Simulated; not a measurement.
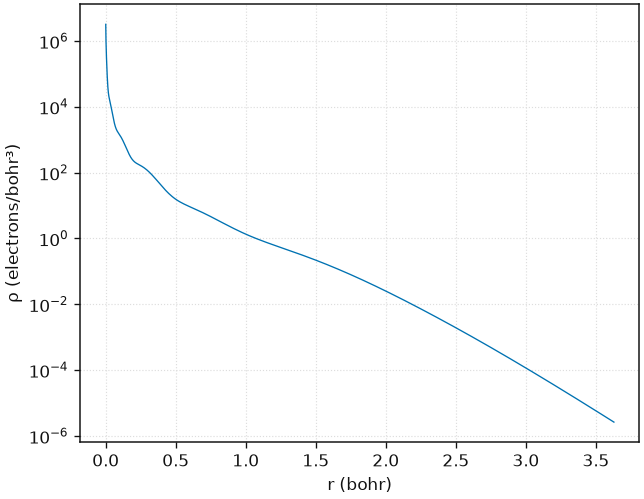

Am¹²⁺ (Z = 95, 83 electrons) in the configuration [Kr] 4d10 4f14 5s2 5p5 5d10 6s2 6p4 (high spin). Theory: scalar-relativistic Kohn-Sham, BLYP, spin-polarised, spherical densities, finite nucleus (computed with the in-house radial solver).

The plot shows the electron density ρ(r) on a logarithmic scale.

Q: Read the plot.

Answer: The density falls from 3.2×10⁶ electrons/bohr³ at the inner end (r = 0.00053 bohr) to 0.001 at r = 2.62 bohr, a common measure of the size of an atom or ion. The steps in the slope mark the shells; the radial density has its minima at 0.016, 0.071 and 0.20 bohr.

The run behind this needed 0.5 s of wall time on one thread (processor not recorded).
